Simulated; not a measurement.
Geometry relaxation of V

The run: geometry relaxation of V (P6/mmm, 1 atom in the cell). Method and program: DFT, PBE, PAW with the program's default frozen-core files, scalar-relativistic, no spin polarisation.

Its volume is 0.45 times that of the source entry. It belongs to a series of runs on one base structure; here: shape and atoms relaxed at 0.45 of the volume.

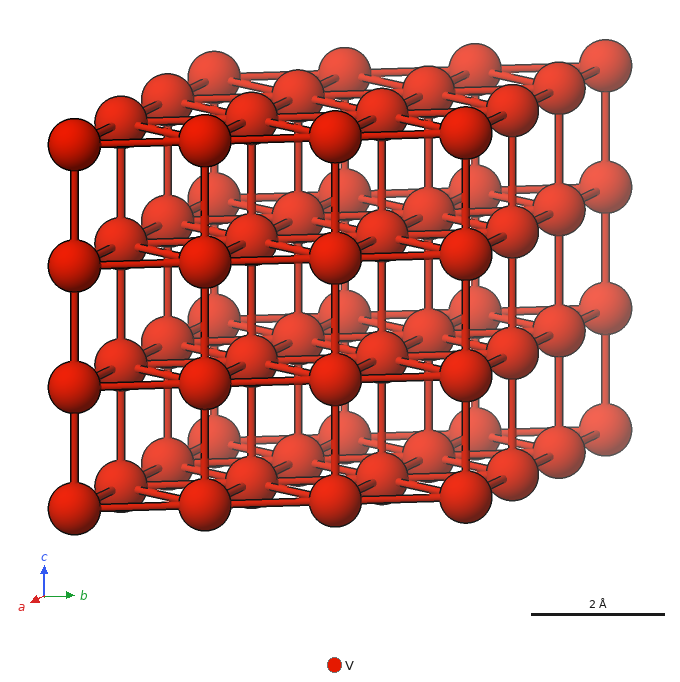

Figure 1. The input geometry (ball-and-stick view of the cell of the calculation, repeated 3 × 3 × 3, seen slightly off an axis). An atom can appear more than once, as a periodic image. Near neighbours in the periodic cell (some may lie outside the picture): V has 8 V at 1.86 to 1.99 Å.

### The input
```yaml
crystal:
  lattice:
    - [1.9922069503, 0.0, 0.0]
    - [-0.9961034752, 1.7253018286, 0.0]
    - [0.0, 0.0, 1.8590384374]
  atoms:
    - { symbol: V, position: [0.0, 0.0, 0.0] }
kpoints:
  mp_grid: { grid: [17, 17, 15] }
scf:
  occupations: { method: fermi_dirac, width: 0.05 }
hamiltonian:
  xc: pbe
  pseudopotentials: { kind: paw }
output:
  forces: true
  stress: true
  write_density: true
  write_potential: true
  elf: true
  volumetric_format: npy
relax:
  f_tol: 0.005
  max_steps: 30
  cell: { stress_tol: 0.64, fix: [volume] }
```

Hardware: 1 thread of AMD EPYC (Zen 3), 32 GiB of memory available, shared host.

Command:
```bash
dft run input.yaml --threads 1 --pin off --max-ram 2048MiB --backend cpu --events-out ev --progress --plain --runs-dir out
```

### Log
```
Engine: dft, x86_64-unknown-linux-gnu
Pseudopotentials: kind: paw
Pseudopotential: V, paw, valence charge 13, recommended cutoff 420 eV (normal), V.paw
Functional definition: PBE
  parameter kappa = 0.804
  parameter beta = 0.06672455060314922
  exchange = pbe_x(kappa = kappa, mu = beta*pi^2/3)
  correlation = pbe_c(beta = beta)
Crystal: 1 atoms, lattice volume = 6.390 Å³
Basis set: ecut = 420 eV, 133 PW (Γ), exchange–correlation on 30×30×30 points (8 copies of the dense FFT grid, shifted against one another)
Bands: 11, of which v1, the nominal top of the filled ones, is band 7 counted from 1 (6 counted from 0)
Symmetry: 24 space group operations
Space group: P6/mmm (ITA 191), of the structure as read, at distance tolerance 1.9e-5 Å
k-points: 264 of 4335
Non-local potential: V, projectors of the file, l = 0: 3, l = 1: 2, l = 2: 3, l = 3: 1
PAW form: soft (Blöchl's): semilocal exchange-correlation on the pseudo side does not see the compensation charge
PAW one-centre angular grid: V, 590 points (default); XC on 64 Gauss nodes
Initial density: superposition of atomic densities (neutral atoms: chi_scale 0, normalization atom), corrected by the library's trained network
Initial wavefunctions: pseudopotential atomic-orbital guess
Functional: x = pbe(κ = 0.804, μ = 0.2195149727645171), c = pbe(β = 0.06672455060314922)
SCF iter   1: F=—  HF=-2905.412555 eV  |F-HF|=—  |Δ(HF+E_count)|=         —  Δρ=1.80e-1  dr2=1.30e0  ethr=1.77e-3  ⟨swp⟩=4.7  Hψ=15033  notcnv=0
preconditioner: auto → none  [metal: Δε(μ)=0.022 eV  Ē_g=32.390 eV  σ=0.050 eV  W_gap=0.11  n_scr=0 (ndim 8)  ℏωp=48.7 eV  f_vac=0.000  D(μ)=0.64/eV (n_scr^D=8)]
SCF iter   2: F=—  HF=-2904.988243 eV  |F-HF|=—  |Δ(HF+E_count)|=   4.24e-1  Δρ=5.21e-2  dr2=6.71e-2  ethr=1.77e-3  ⟨swp⟩=2.8  Hψ=7661  notcnv=0  defer=26
SCF iter   3: F=—  HF=-2904.953066 eV  |F-HF|=—  |Δ(HF+E_count)|=   3.52e-2  Δρ=1.67e-2  dr2=9.24e-3  ethr=5.16e-4  ⟨swp⟩=3.0  Hψ=5436  notcnv=0  defer=26
SCF iter   4: F=—  HF=-2904.950409 eV  |F-HF|=—  |Δ(HF+E_count)|=   2.66e-3  Δρ=1.76e-3  dr2=3.10e-5  ethr=7.11e-5  ⟨swp⟩=2.4  Hψ=4458  notcnv=0  defer=26
SCF iter   5: F=—  HF=-2904.950442 eV  |F-HF|=—  |Δ(HF+E_count)|=   3.35e-5  Δρ=3.57e-4  dr2=2.35e-6  ethr=2.38e-7  ⟨swp⟩=2.6  Hψ=4400  notcnv=0  defer=26
SCF iter   6: F=-2904.950444 eV  HF=-2904.950444 eV  |F-HF|=6.67e-9  |Δ(HF+E_count)|=   1.92e-6  Δρ=1.79e-5  dr2=9.89e-9  ethr=7.69e-10  ⟨swp⟩=6.3  Hψ=15344  notcnv=0
SCF 1 converged in 6 iterations: F = -2904.950444 eV  dr2 = 9.89e-9
  greatest PAW one-centre occupation: 1.007 electrons in one spin orbital (limit 2), on the V atom at site 0 (counted from 0), in its partial waves of l = 1
relax step   1: F+E_penalty+E_count = -2904.95044442 eV  Δ(F+E_penalty+E_count) = +0.000e0 eV  max|allowed force component| = 0.000e0 eV/Å  Δτ_max = 0.0000 Å  P = +540.088 GPa  Ω = 6.390 Å³  fix = [volume]  reactions: volume +540.088 GPa  (6 SCF iters, dr2 threshold 1.00e-7 eV, accepted)
Initial density: handed on by an earlier stage of this run
Initial wavefunctions: those handed on with the density
iter 1 solved again at ethr=7.83e-7 eV; its pass at ethr=3.10e-3 eV (dr2=1.02e-4 eV) is discarded
SCF iter   1: F=—  HF=-2904.951915 eV  |F-HF|=—  |Δ(HF+E_count)|=         —  Δρ=1.74e-3  dr2=1.09e-4  ethr=7.83e-7  ⟨swp⟩=2.5  Hψ=19010  notcnv=0
preconditioner: auto → none  [metal: Δε(μ)=0.010 eV  Ē_g=32.260 eV  σ=0.050 eV  W_gap=0.05  n_scr=0 (ndim 8)  ℏωp=48.7 eV  f_vac=0.000  D(μ)=0.65/eV (n_scr^D=8)]
SCF iter   2: F=—  HF=-2904.951876 eV  |F-HF|=—  |Δ(HF+E_count)|=   3.88e-5  Δρ=5.97e-4  dr2=1.05e-5  ethr=7.83e-7  ⟨swp⟩=1.4  Hψ=3458  notcnv=0
SCF iter   3: F=—  HF=-2904.951884 eV  |F-HF|=—  |Δ(HF+E_count)|=   7.54e-6  Δρ=9.73e-5  dr2=1.03e-7  ethr=8.06e-8  ⟨swp⟩=2.2  Hψ=4373  notcnv=0
SCF iter   4: F=-2904.951884 eV  HF=-2904.951884 eV  |F-HF|=7.76e-9  |Δ(HF+E_count)|=   2.30e-8  Δρ=1.54e-5  dr2=8.75e-9  ethr=7.69e-10  ⟨swp⟩=7.1  Hψ=13071  notcnv=0
SCF 2 converged in 4 iterations: F = -2904.951884 eV  dr2 = 8.75e-9
relax step   2: F+E_penalty+E_count = -2904.95188392 eV  Δ(F+E_penalty+E_count) = -1.440e-3 eV  max|allowed force component| = 0.000e0 eV/Å  Δτ_max = 0.0000 Å  P = +540.304 GPa  Ω = 6.390 Å³  energy of the carried Pulay correction = -1.427e-5 eV  fix = [volume]  reactions: volume +540.304 GPa  (4 SCF iters, dr2 threshold 1.00e-7 eV, accepted)
iter 1 solved again at ethr=1.24e-6 eV; its pass at ethr=3.10e-3 eV (dr2=1.61e-4 eV) is discarded
SCF iter   1: F=—  HF=-2904.952364 eV  |F-HF|=—  |Δ(HF+E_count)|=         —  Δρ=2.09e-3  dr2=1.71e-4  ethr=1.24e-6  ⟨swp⟩=2.3  Hψ=18737  notcnv=0
preconditioner: auto → none  [metal: Δε(μ)=0.057 eV  Ē_g=32.255 eV  σ=0.050 eV  W_gap=0.28  n_scr=0 (ndim 8)  ℏωp=48.7 eV  f_vac=0.000  D(μ)=0.62/eV (n_scr^D=8)]
SCF iter   2: F=—  HF=-2904.952297 eV  |F-HF|=—  |Δ(HF+E_count)|=   6.66e-5  Δρ=6.73e-4  dr2=1.55e-5  ethr=1.24e-6  ⟨swp⟩=1.4  Hψ=3553  notcnv=0
SCF iter   3: F=—  HF=-2904.952305 eV  |F-HF|=—  |Δ(HF+E_count)|=   7.93e-6  Δρ=1.09e-4  dr2=1.60e-7  ethr=1.19e-7  ⟨swp⟩=2.2  Hψ=4368  notcnv=0
SCF iter   4: F=-2904.952305 eV  HF=-2904.952305 eV  |F-HF|=1.87e-8  |Δ(HF+E_count)|=   2.52e-8  Δρ=2.90e-5  dr2=2.45e-8  ethr=7.69e-10  ⟨swp⟩=7.5  Hψ=13523  notcnv=0
SCF 3 converged in 4 iterations: F = -2904.952305 eV  dr2 = 2.45e-8
relax step   3: F+E_penalty+E_count = -2904.95230491 eV  Δ(F+E_penalty+E_count) = -4.210e-4 eV  max|allowed force component| = 0.000e0 eV/Å  Δτ_max = 0.0000 Å  P = +540.225 GPa  Ω = 6.390 Å³  energy of the carried Pulay correction = -3.104e-5 eV  fix = [volume]  reactions: volume +540.225 GPa  (4 SCF iters, dr2 threshold 1.00e-7 eV, accepted)
iter 1 solved again at ethr=5.79e-8 eV; its pass at ethr=3.10e-3 eV (dr2=7.52e-6 eV) is discarded
SCF iter   1: F=—  HF=-2904.952329 eV  |F-HF|=—  |Δ(HF+E_count)|=         —  Δρ=4.46e-4  dr2=8.04e-6  ethr=5.79e-8  ⟨swp⟩=2.5  Hψ=18257  notcnv=0
preconditioner: auto → none  [metal: Δε(μ)=0.023 eV  Ē_g=32.255 eV  σ=0.050 eV  W_gap=0.11  n_scr=0 (ndim 8)  ℏωp=48.7 eV  f_vac=0.000  D(μ)=0.62/eV (n_scr^D=8)]
SCF iter   2: F=—  HF=-2904.952342 eV  |F-HF|=—  |Δ(HF+E_count)|=   1.31e-5  Δρ=1.37e-4  dr2=6.80e-7  ethr=5.79e-8  ⟨swp⟩=1.7  Hψ=3904  notcnv=0
SCF iter   3: F=-2904.952342 eV  HF=-2904.952342 eV  |F-HF|=2.47e-9  |Δ(HF+E_count)|=   2.43e-7  Δρ=2.26e-5  dr2=8.86e-9  ethr=7.69e-10  ⟨swp⟩=7.5  Hψ=14319  notcnv=0
SCF 4 converged in 3 iterations: F = -2904.952342 eV  dr2 = 8.86e-9
relax step   4: F+E_penalty+E_count = -2904.95234200 eV  Δ(F+E_penalty+E_count) = -3.708e-5 eV  max|allowed force component| = 0.000e0 eV/Å  Δτ_max = 0.0000 Å  P = +540.249 GPa  Ω = 6.390 Å³  energy of the carried Pulay correction = -2.743e-5 eV  fix = [volume]  reactions: volume +540.249 GPa  (3 SCF iters, dr2 threshold 1.00e-7 eV, accepted)
Initial wavefunctions: pseudopotential atomic-orbital guess (no wavefunctions were taken with the density)
iter 1 solved again at ethr=1.05e-8 eV; its pass at ethr=3.10e-3 eV (dr2=1.36e-6 eV) is discarded
SCF iter   1: F=—  HF=-2904.952362 eV  |F-HF|=—  |Δ(HF+E_count)|=         —  Δρ=3.45e-5  dr2=1.67e-8  ethr=1.05e-8  ⟨swp⟩=2.9  Hψ=22416  notcnv=0
preconditioner: auto → none  [metal: Δε(μ)=0.026 eV  Ē_g=32.255 eV  σ=0.050 eV  W_gap=0.13  n_scr=0 (ndim 8)  ℏωp=48.7 eV  f_vac=0.000  D(μ)=0.62/eV (n_scr^D=8)]
SCF iter   2: F=—  HF=-2904.952379 eV  |F-HF|=—  |Δ(HF+E_count)|=   1.66e-5  Δρ=2.03e-5  dr2=5.26e-9  ethr=1.28e-10  ⟨swp⟩=2.2  Hψ=4703  notcnv=0
SCF iter   3: F=-2904.952379 eV  HF=-2904.952379 eV  |F-HF|=4.43e-10  |Δ(HF+E_count)|=   2.79e-9  Δρ=4.54e-6  dr2=4.49e-10  ethr=1.26e-11  ⟨swp⟩=4.6  Hψ=13566  notcnv=0
SCF 5 converged in 3 iterations: F = -2904.952379 eV  dr2 = 4.49e-10
relax step   5: F+E_penalty+E_count = -2904.95237883 eV  Δ(F+E_penalty+E_count) = -3.683e-5 eV  max|allowed force component| = 0.000e0 eV/Å  Δτ_max = 0.0000 Å  P = +540.248 GPa  Ω = 6.390 Å³  fix = [volume]  reactions: volume +540.248 GPa  stress off target by 4.36e-2 GPa on what of the cell is left free  SCF on the basis re-selected at this cell (its energy is not comparable with the rows above)  (3 SCF iters)
```

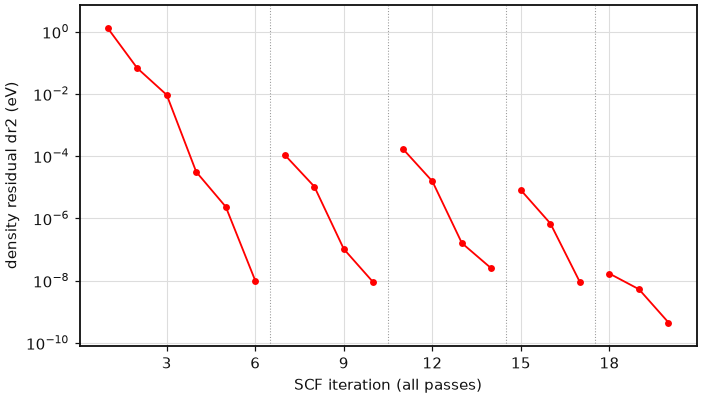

Figure 2. Convergence of the self-consistent field: density residual dr2 against the SCF iteration. The dotted lines part the SCF passes of the relaxation: geometry steps, rejected trials and re-solves on a re-selected basis. The 5 passes take 3 to 6 iterations each, 20 in all.

```
basis re-selected at this cell: Δ(F+E_penalty+E_count) = -3.683e-5 eV, ΔP = -0.001 GPa vs the last step (what re-selecting the basis moved, of the pressure what is left beyond the Pulay correction that the steps carried, after the strain that the cell walked since its last selection, with what the two solves' SCF thresholds leave and, on support functions, any second-order correction that the steps lacked; it is no measure of the basis error at this ecutwfc). This SCF's stress stands 4.36e-2 GPa from its target on what of the cell is left free (relax.cell.stress_tol is 6.40e-1 GPa) and its largest allowed force component is 0.00e0 eV/Å (relax.f_tol is 5.00e-3 eV/Å): within both
SCF converged after 3 iterations
Free energy (F): -2904.952379 eV
Harris-Foulkes:  -2904.952379 eV  (|F-HF|=4.43e-10)
Internal energy: -2904.947176 eV  (E = F + TS)
E sigma→0 (E₀):  -2904.949777 eV
Entropy (-TS):   -0.005203 eV (-5.203 meV/atom)
Fermi energy:    37.347123 eV
--- Per-component energies (eV) ---
  E_band       = 110.027556
  E_kinetic    = 369.692710
  E_local      = -376.884949  (includes V_loc(G=0)·N_el)
  E_nonlocal   = -27.930590
  E_hartree    = 271.416491
  E_xc         = -136.972983
  E_vxc        = -174.486299  (∫ρ·V_xc dr)
  E_paw        = -1128.589435  (= ΣΔE_a)
  E_vpaw       = -223.197224  (= ΣTr[D̂ρ^β])
  E_aug_tail   = 0.000310  (compensation charges beyond the density's cutoff)
  E_ewald      = -1875.678729
  E_smearing   = -0.005203  (= −TS)
  E_closure    = 0.000000  (closes the sum)
  Σ components = -2904.952379   (vs F -2904.952379, Δ=0.00e0)
--- Forces (eV/Å), atoms counted from 1 ---
  atom   1  V      0.00000000    -0.00000000     0.00000000
  max |Σ_I F_I| component: 3.29e-32 eV/Å
--- Stress (GPa, compression-positive) ---
      540.226213      -0.000000      -0.000000
       -0.000000     540.226213      -0.000000
       -0.000000      -0.000000     540.291657
  P = ⅓ Tr σ = 540.2480 GPa (5402.480 kbar)
--- Band table (eV; the first three rows and the last of 264) ---
  k-point 0: bands = ["-29.2823", "2.2330", "2.3055", "2.3055", "30.5470", "31.5260", "36.4264", "36.4264", "45.3866", "45.3866", "59.7882"]
  k-point 1: bands = ["-29.2048", "1.8224", "2.3376", "2.3376", "30.9201", "31.8508", "36.4910", "36.4910", "45.0938", "45.0938", "59.9599"]
  k-point 2: bands = ["-28.9809", "0.7178", "2.4293", "2.4293", "31.5722", "33.1273", "36.6763", "36.6763", "44.2999", "44.2999", "60.4719"]
  k-point 263: bands = ["-24.6127", "-3.2942", "-2.1458", "-1.3460", "29.1228", "30.5878", "38.3876", "40.2928", "47.2326", "60.0367", "61.3978"]
--- Relaxed structure (4 steps of the walk, 4 accepted, 1 SCFs on fresh bases) ---
  F+E_penalty+E_count = -2904.95237883 eV   max|allowed force component| = 0.000e0 eV/Å   (the final SCF, on the basis selected at the relaxed cell)
  cell:  # Å, volume = 6.3898 Å³
    - [1.9863740257329106, 2.8783048958617923e-11, 4.60054183443202e-33]
    - [-0.9931870128913821, 1.7202503676878733, 1.7436033637282563e-33]
    - [4.293019910181718e-33, 4.357334815203168e-33, 1.869972482921667]
  atoms:
    - { symbol: V, position: [0.0, 0.0, 0.0] }
```

### File rho_z.tsv
```
# z_ang	rho[e/angstrom^3]
# format = dft-planar-average/11
# lattice	1.986374026	0.000000000	0.000000000
# lattice	-0.993187013	1.720250368	0.000000000
# lattice	0.000000000	0.000000000	1.869972483
# sites	1
# site	23	0.000000000	0.000000000	0.000000000
0.000000	4.049008e0
0.124665	3.790098e0
0.249330	3.121459e0
0.373994	2.295722e0
0.498659	1.561161e0
0.623324	1.048919e0
0.747989	7.650664e-1
0.872654	6.517424e-1
0.997319	6.517424e-1
1.121983	7.650664e-1
1.246648	1.048919e0
1.371313	1.561161e0
1.495978	2.295722e0
1.620643	3.121459e0
1.745308	3.790098e0
```

### File v_z.tsv
```
# z_ang	v_es[eV]	v_tot[eV]
# format = dft-planar-average/11
# xc	pbe
# density_cutoff_ev	1680
# datasets	V=:simpson_from_first_knot:soft
# lattice	1.986374026	0.000000000	0.000000000
# lattice	-0.993187013	1.720250368	0.000000000
# lattice	0.000000000	0.000000000	1.869972483
# sites	1
# site	23	0.000000000	0.000000000	0.000000000
0.000000	1.281241e1	-6.868605e0
0.124665	1.292346e1	-6.458524e0
0.249330	1.341241e1	-5.167148e0
0.373994	1.468038e1	-2.704548e0
0.498659	1.702913e1	9.559104e-1
0.623324	2.037969e1	5.507100e0
0.747989	2.403790e1	1.005171e1
0.872654	2.672529e1	1.303158e1
0.997319	2.672529e1	1.303158e1
1.121983	2.403790e1	1.005171e1
1.246648	2.037969e1	5.507100e0
1.371313	1.702913e1	9.559104e-1
1.495978	1.468038e1	-2.704548e0
1.620643	1.341241e1	-5.167148e0
1.745308	1.292346e1	-6.458524e0
```

### Trajectory as extended XYZ (Å, eV, eV/Å), 5 frames, from step=1 to step=5
```
1
Lattice="1.9922 0.0000 0.0000 -0.9961 1.7253 0.0000 0.0000 0.0000 1.8590" Properties=species:S:1:pos:R:3:forces:R:3 step=1 energy=-2904.95044 pressure_GPa=540.09
V     0.0000    0.0000    0.0000    0.0000   0.0000   0.0000
1
Lattice="1.9892 0.0000 0.0000 -0.9946 1.7227 0.0000 0.0000 0.0000 1.8647" Properties=species:S:1:pos:R:3:forces:R:3 step=2 energy=-2904.95188 pressure_GPa=540.30
V     0.0000    0.0000    0.0000    0.0000   0.0000   0.0000
1
Lattice="1.9856 0.0000 0.0000 -0.9928 1.7196 0.0000 0.0000 0.0000 1.8714" Properties=species:S:1:pos:R:3:forces:R:3 step=3 energy=-2904.95230 pressure_GPa=540.23
V     0.0000    0.0000    0.0000    0.0000   0.0000   0.0000
1
Lattice="1.9864 0.0000 0.0000 -0.9932 1.7203 0.0000 0.0000 0.0000 1.8700" Properties=species:S:1:pos:R:3:forces:R:3 step=4 energy=-2904.95234 pressure_GPa=540.25
V     0.0000    0.0000    0.0000    0.0000   0.0000   0.0000
1
Lattice="1.9864 0.0000 0.0000 -0.9932 1.7203 0.0000 0.0000 0.0000 1.8700" Properties=species:S:1:pos:R:3:forces:R:3 step=5 energy=-2904.95238 pressure_GPa=540.25
V     0.0000    0.0000    0.0000    0.0000   0.0000   0.0000
```

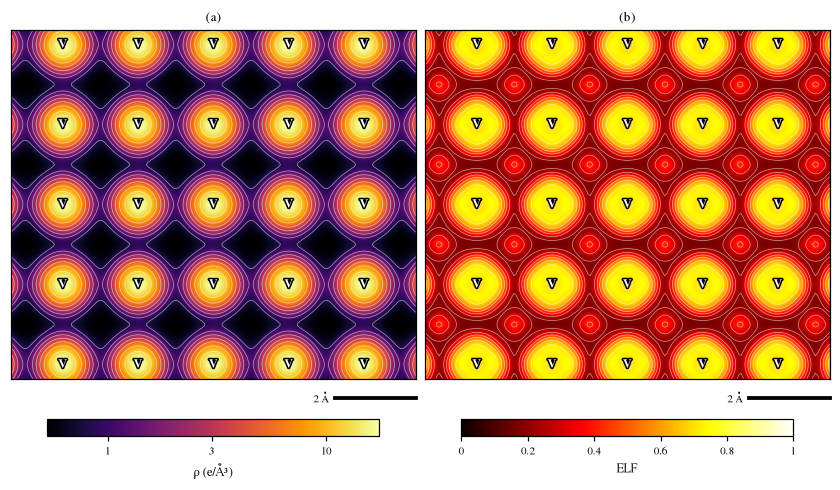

Figure 3. (a) valence pseudo-density; (b) ELF on the (11̄0) plane of the conventional cell. V–V (1.87 Å): ρ is about 1.2 e/Å³ halfway; the ELF is about 0.20 at the midpoint; no localised pair between them. V–V (1.99 Å): ρ is about 0.89 e/Å³ halfway; the ELF is about 0.15 at the midpoint (no localised pair between them). Away from the nuclei the density in this plane falls to 0.53 e/Å³ at its lowest. The strong features right at V lie inside the PAW spheres (semicore, d or f shells) and say nothing about bonding. Core electrons are frozen (PAW), so the fields are smoothed inside the atomic spheres.

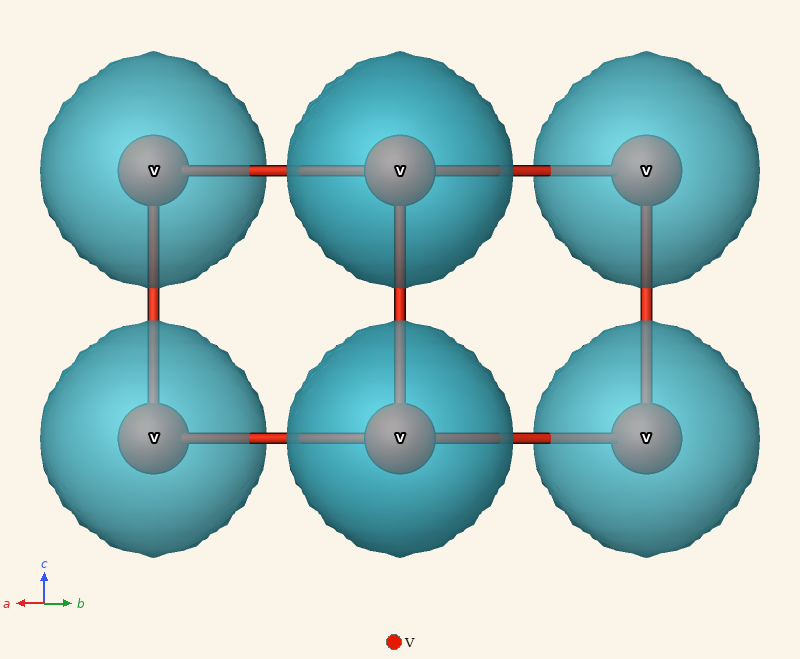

Figure 4. Isosurface of the valence electron density at 1.5 e/Å³ (cyan), seen along [110]. Sticks mark near contacts. The outline is the cell set on symmetry axes. At this value the density breaks into separate islands; it holds about 75 % of the electrons treated as valence (semicore included). It is pinched off along the V–V (1.87 Å) and V–V (1.99 Å) contacts. On the grid the lowest density along these lines, outside the cores, is 1.2 e/Å³ (V–V, 1.87 Å) and 0.89 e/Å³ (V–V, 1.99 Å).

### Key numbers

```json
{"quantity": "outcome", "value": "converged"}
{"quantity": "space group (tolerance 0.01 Å)", "value": "P6/mmm (191)"}
{"quantity": "electrons treated", "value": "13"}
{"quantity": "free energy", "value": "−2904.9524 eV"}
{"quantity": "Fermi energy", "value": "37.347 eV"}
{"quantity": "pressure", "value": "540.25 GPa"}
{"quantity": "final volume", "value": "6.39 Å³"}
{"quantity": "largest force (length of the vector) at the end", "value": "under 0.001 eV/Å"}
{"quantity": "final cell", "value": "a = 1.986 Å, b = 1.986 Å, c = 1.870 Å, α = 90.00°, β = 90.00°, γ = 120.00°"}
{"quantity": "wall time", "value": "7 s"}
{"quantity": "peak memory", "value": "0.37 GiB"}
```

The run has no spin polarisation, so a magnetic state may lie lower. The cell is under a pressure of 540 GPa at this level, so it is not at its equilibrium volume.
